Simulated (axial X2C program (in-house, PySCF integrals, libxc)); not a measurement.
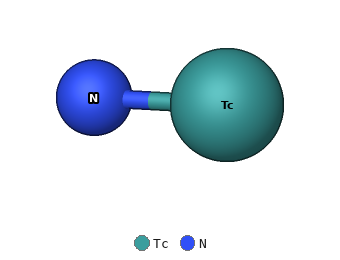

*The molecule at the reference distance of 1.587 Å.*

Relativistic diatomic calculation, with input and output: TcN⁻

- system: TcN⁻, single determinant with Ω = 5/2.
- method: PBE0, two-component X2C with atomic mean-field Coulomb and Gaunt terms, Tc dyall-acv3z, N dyall-av3z (cores contracted) (axial X2C program (in-house, PySCF integrals, libxc))

**Summary**

```
                 quantity                                                                 value
                  outcome                             converged; a filled level lies above zero
           bond length rₑ                                                               1.583 Å
                       ωₑ                                                             1189 cm⁻¹
    energy at the minimum                                                   −4338.08790 hartree
depth below the fragments                                                               5.44 eV
                 hardware  1 thread of Arm Neoverse V1, 24 GiB of memory available, shared host
                wall time                                                                  20 s
              peak memory                                                              0.86 GiB
```

**Remarks**

The highest filled level (PBE0, up to 0.42 eV) lies above zero. That is common for anions, where the functional's self-interaction leaves the outer electrons unbound; only the finite basis holds them, so such levels depend on it. To bear in mind: 5 of the 10 points asked for were kept.

**Input file**
```
{"zs": [43, 7], "q": -1, "bas": ["dyall-acv3z", "dyall-av3z"], "levels": ["PBE0", "HF", "LDA"], "cc": true, "r0": 1.8, "thr": -2.0, "nmax": 90, "npts": 10, "nst": 2, "ntry": 6}
```

The line is the task of a batch: nuclear charges, charge, bases, the levels to run, a first guess of the distance and further settings. This report covers PBE0 with spin-orbit coupling. The log is that of the reference distance 1.587 Å.

Launched within a batch (the task file carries these settings):
```bash
python <driver script> task.json out
```

**Log**
```
two-component X2C + atomic mean field  PBE0
basis functions 216  fitting functions 1014  grid points 5072
iter        total energy     max residual
   1      -4338.023416626     1.89e+00
   2      -4338.087878000     1.05e-03
   3      -4338.087888601     9.45e-04
   4      -4338.087890297     5.96e-04
   5      -4338.087891051     3.05e-04
   6      -4338.087891409     2.25e-05
   7      -4338.087891414     1.46e-05
converged
one-electron -6187.71867973  Coulomb 1887.55260415  exact exchange -33.46618713  xc functional -102.75611550  nuclear repulsion 100.36694423  atomic mean-field constant -2.06645742
```

**The points of the curve**

| R (Å) | E (hartree) | dipole (D; origin at the first atom, positive when the second is positive) | highest filled (eV) | lowest empty (eV) |
| --- | --- | --- | --- | --- |
| 1.492 | −4338.076379 | 1.15 | 0.42 | 1.81 |
| 1.539 | −4338.085486 | 0.67 | 0.38 | 1.82 |
| 1.587 | −4338.087891 | 0.21 | 0.34 | 1.83 |
| 1.643 | −4338.084141 | −0.28 | 0.30 | 1.84 |
| 1.698 | −4338.075148 | −0.74 | 0.27 | 1.84 |

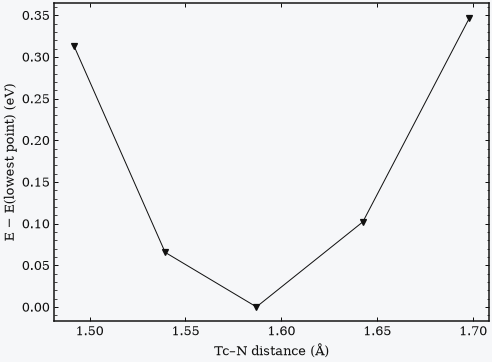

*Energy at 5 bond lengths, for one set of occupations held fixed; the line joins the points.*

A polynomial of degree 3 through 5 points gives rₑ = 1.583 Å, ωₑ = 1189 cm⁻¹ and Bₑ = 0.5485 cm⁻¹. The minimum lies 5.44 eV below Tc⁻ + N, each computed as one determinant at the same level.

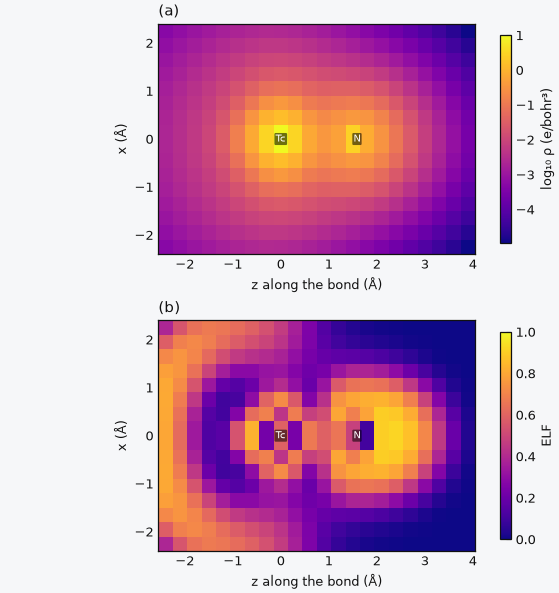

*(a) electron density on a logarithmic scale; (b) electron localisation function, in a plane that holds the axis, at 1.59 Å, on points 0.3 Å apart (one half computed, the other mirrored); the structure near the nuclei is finer than these points.*

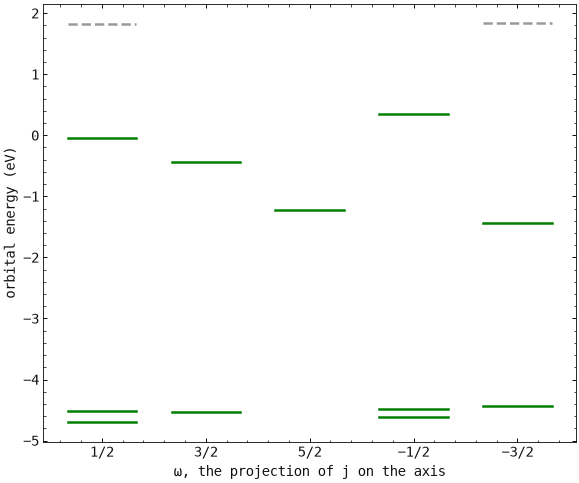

*Orbital energies near the frontier at 1.59 Å, filled (solid) and empty (dashed).*

The highest filled spinor (−1/2; 62 % Tc s, 13 % Tc p) lies at 0.34 eV, the lowest empty one (1/2; 99 % Tc p) at 1.83 eV. A filled level above zero is held only by the finite basis .
